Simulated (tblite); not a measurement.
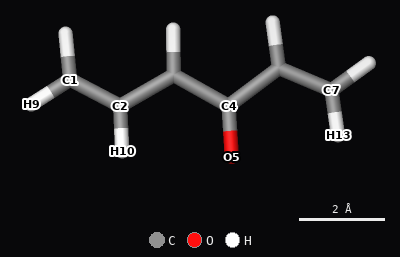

Starting structure of C6H7O (multiplicity 2). A stick model, seen face on.

Theory: tblite, GFN2-xTB geometry optimisation, gas phase.

```xyz
14

C    -2.9872    0.1282    0.7335
C    -1.9413    0.0788   -0.0904
C    -0.5660    0.0244    0.3948
C     0.5714   -0.0270   -0.5531
O     0.4251   -0.0517   -1.7527
C     1.9013   -0.0771    0.1081
C     3.0225   -0.1311   -0.6315
H    -2.8940    0.1509    1.8194
H    -3.9958    0.1609    0.3247
H    -2.0904    0.0602   -1.1553
H    -0.3826    0.0370    1.4540
H     1.9537   -0.0627    1.1938
H     2.9786   -0.1504   -1.7042
H     4.0042   -0.1660   -0.1631
```

> Where does the relaxation end?

Over 17 geometry steps the energy falls by 13.6 kJ/mol. The atom that moves furthest after the best rigid fit is H10 (0.076 Å). Largest moves by element: H 0.076 Å, C 0.055 Å, O 0.021 Å. Near-neighbour distances that change, for instance: C2–C3 1.459 → 1.395 Å, C3–C4 1.481 → 1.448 Å, C1–C2 1.332 → 1.358 Å, C4–O5 1.209 → 1.228 Å. Bond angles that change, for instance: C4–C6–H12 119.1° → 116.8°, C2–C1–H8 123.3° → 121.1°, C2–C1–H9 119.7° → 121.8°. The run took 0.07 s on 1 thread of Arm Neoverse V2, with other jobs on the host.

Step by step:

```tsv
step	E − E(0), kJ/mol
0	0.00
1	-8.40
2	-11.50
3	-12.13
4	-12.54
5	-12.71
6	-12.89
7	-13.18
8	-13.36
9	-13.44
10	-13.50
11	-13.55
12	-13.59
13	-13.61
14	-13.61
15	-13.62
16	-13.62
17	-13.62
```

The structure at the end:

```xyz
14

C    -2.9751    0.1304    0.7309
C    -1.8878    0.0719   -0.0801
C    -0.5714    0.0278    0.3799
C     0.5489   -0.0331   -0.5350
O     0.4043   -0.0477   -1.7546
C     1.8851   -0.0760    0.1033
C     2.9991   -0.1322   -0.6157
H    -2.8703    0.1467    1.8032
H    -3.9747    0.1620    0.3358
H    -2.0147    0.0577   -1.1553
H    -0.3768    0.0384    1.4426
H     1.9100   -0.0597    1.1839
H     2.9447   -0.1474   -1.6923
H     3.9780   -0.1644   -0.1686
```

The end point in the same view:

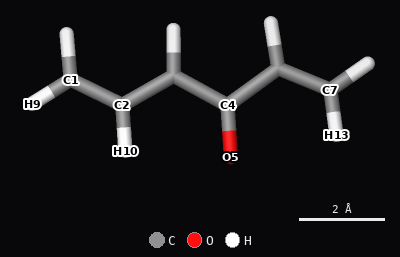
